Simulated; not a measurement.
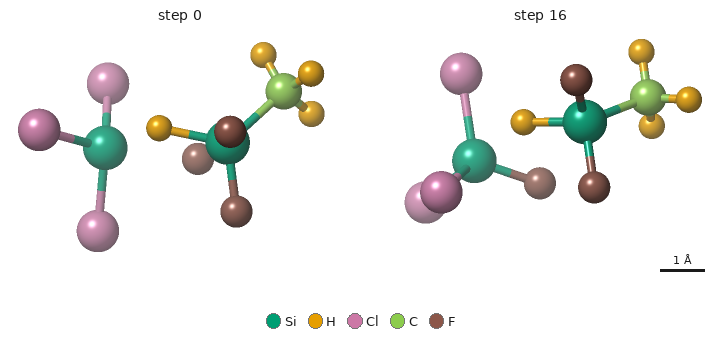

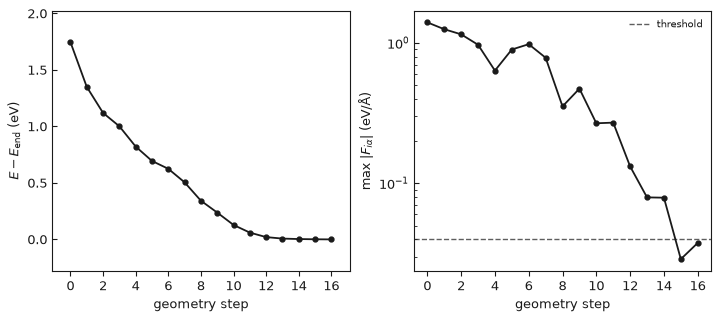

First and last geometry of a constrained relaxation of CH₄Cl₃F₃Si₂, with the history of the run. A ball-and-stick model, seen from a free direction.

The reaction that was planned forms Si1–C7, H2–Si6 and breaks Si1–H2, Si6–C7 (atoms numbered from 1 in input order).

The calculation used an electronic-structure code, RKS PBE0-D4/def2-SVP.

The input:
```yaml
crystal:
  periodic: [false, false, false]
  atoms:
    - {symbol: Si, position_ang: [-0.487800, -0.394800, -2.170300]}
    - {symbol: H, position_ang: [-0.911300, -0.608300, -0.305800]}
    - {symbol: Cl, position_ang: [0.905800, -1.564100, -2.939300]}
    - {symbol: Cl, position_ang: [-2.277700, -1.236600, -2.606200]}
    - {symbol: Cl, position_ang: [-0.622500, 1.537100, -2.586500]}
    - {symbol: Si, position_ang: [0.103600, -0.494500, 0.920800]}
    - {symbol: C, position_ang: [0.452300, 1.134500, 1.784800]}
    - {symbol: F, position_ang: [1.163200, -1.681900, 0.832900]}
    - {symbol: F, position_ang: [1.021300, 0.173500, -0.718000]}
    - {symbol: F, position_ang: [-0.930600, -1.273700, 1.907100]}
    - {symbol: H, position_ang: [0.081900, 1.111700, 2.803600]}
    - {symbol: H, position_ang: [-0.017600, 1.966000, 1.269300]}
    - {symbol: H, position_ang: [1.519400, 1.330800, 1.807400]}
basis:
  gaussian: {orbitals: def2-SVP}
hamiltonian: {xc: pbe0, dispersion: d4}
relax: {f_tol: 0.04, max_steps: 150, escape_saddle: false, constraints: [{distance: [0, 6]}, {distance: [1, 5]}, {distance: [0, 1]}, {distance: [5, 6]}]}
```

Run as
```bash
dft run in.yaml --threads 5 --pin off --events-out ev --progress --plain --max-ram 66560MiB --backend cuda --devices 0, --max-vram 37GiB
```

Read the history and describe the run.

Answer. It converged. The atom that moves furthest after the best rigid fit is Cl4 (1.74 Å). Largest moves by element: Cl 1.74 Å, F 1.23 Å, H 0.75 Å, Si 0.60 Å, C 0.17 Å. Some distances before and after: Si6–F9 1.994 → 2.970 Å, Si1–F9 2.170 → 1.622 Å, Si1–Si6 3.149 → 3.374 Å, Si1–Cl3 1.975 → 2.051 Å. New bonds form: Si1–F9 (2.17 → 1.62 Å). Among the angles between lasting bonds that change: Cl3–Si1–Cl5 122.9° → 103.9°, H2–Si6–F10 91.6° → 106.1°, F8–Si6–F10 95.7° → 107.3°. The energy falls by 1.747 eV in 16 geometry steps. The largest force component left free by the constraints goes from 1.4 to 0.038 eV/Å. The run took about 60 s of wall time on a shared GPU.

```csv
step,"E − E(0), eV","largest force component, eV/Å"
0,0.0000,1.4018
1,-0.3960,1.2528
2,-0.6266,1.1521
3,-0.7452,0.9711
4,-0.9247,0.6354
5,-1.0521,0.8979
6,-1.1215,0.9798
7,-1.2414,0.7847
8,-1.4041,0.3532
9,-1.5090,0.4725
10,-1.6186,0.2678
11,-1.6864,0.2706
12,-1.7262,0.1319
13,-1.7394,0.0794
14,-1.7434,0.0790
15,-1.7455,0.0288
16,-1.7466,0.0376
```
